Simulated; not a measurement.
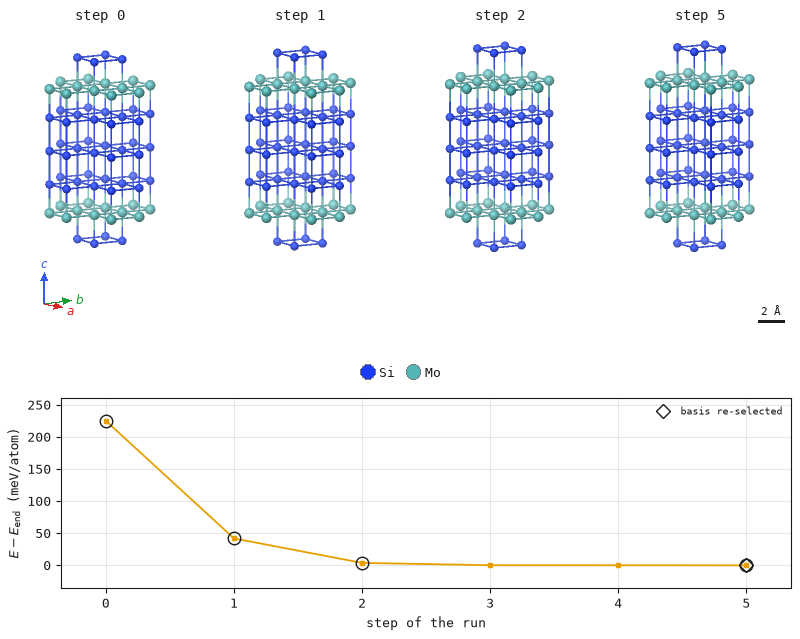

Frames of a relaxation of a crystal of Si3Mo (a generated structure, set up in P4/mmm) (coarse preliminary run), marked on the history of the run. A ball-and-stick model of the cell of the calculation, seen from a free direction.

All numbers below come from DFT PBE, scalar-relativistic, plane waves, PAW.

Input
```yaml
crystal:
  lattice:
    - [2.54834789, 0.0, 0.0]
    - [0.0, 2.54834789, 0.0]
    - [0.0, 0.0, 9.82930388]
  atoms:
    - { symbol: Si, position: [0.0, 0.0, 0.23122101] }
    - { symbol: Si, position: [0.0, 0.0, 0.5] }
    - { symbol: Si, position: [0.0, 0.0, 0.76877899] }
    - { symbol: Mo, position: [0.0, 0.0, 0.0] }
basis:
  ecutwfc: 420
kpoints:
  mp_grid: { grid: [6, 6, 2] }
hamiltonian:
  xc: pbe
scf:
  occupations: { method: gaussian, width: 0.1 }
  lower_state_search: "off"
output:
  forces: true
  stress: true
  eigenvalues: true
relax:
  adjacent_minimum: "off"
  f_tol: 0.04
  max_steps: 70
  cell: { stress_tol: 0.4 }
```

Command:
```bash
dft run input.yaml --threads 1 --pin off --max-ram 2560MiB --backend cpu --events-out ev --progress --plain --runs-dir out
```

**What happens along the run?**

After 4 accepted moves (5 points after the start) the energy has fallen by 225 meV per atom. The largest force component goes from 3.1 to 0.0043 eV/Å. The pressure goes from 10.87 to −0.02 GPa. The SCF was repeated once at an unchanged geometry on a basis and grid sized afresh for the cell, which shifted the energy by 0.1 meV per atom at most. The largest moves relative to the cell, 0.22 Å, are those of Si1 and Si3. Si3 goes along −c. Mo stays in place. The volume changes by +2.5 %, with a = b 2.548 → 2.521 Å (−1.1 %), c 9.829 → 10.296 Å (+4.7 %). Near-neighbour distances that change, for instance: Si1–Mo4 2.273 → 2.606 Å, Si1–Si2 2.642 → 2.542 Å, Mo4–Mo4 2.548 → 2.521 Å, Si1–Si1 2.548 → 2.521 Å. The space group stays P4/mmm (No. 123). Cost: 12 s on 1 thread of Intel(R) Xeon(R) Processor @ 2.70GHz, with other jobs on the host, peak memory 0.36 GiB. Energy changes below include the shifts from bases selected anew. From step 0 to 1: Si atoms move most (0.15 Å), volume +3.1 %, energy −183 meV per atom. From step 1 to 2: Si atoms move most (0.10 Å), volume −2.3 %, energy −38.1 meV per atom. From step 2 to 5: Si atoms move most (0.03 Å), volume +1.8 %, energy −3.8 meV per atom.

| step | E − E(0), meV/atom | largest force component, eV/Å | pressure, GPa | volume, Å³/atom | note |
| --- | --- | --- | --- | --- | --- |
| 0 | 0.00 | 3.0620 | 10.87 | 15.958 |  |
| 1 | -183.12 | 1.0496 | 0.66 | 16.458 |  |
| 2 | -221.26 | 0.2610 | 2.20 | 16.075 |  |
| 3 | -224.89 | 0.0016 | 0.11 | 16.343 |  |
| 4 | -224.97 | 0.0041 | -0.02 | 16.361 |  |
| 5 | -225.08 | 0.0043 | -0.02 | 16.361 | same geometry, new basis |

Limits of the set-up: the k-point mesh may be coarse for a cell with partly filled bands.
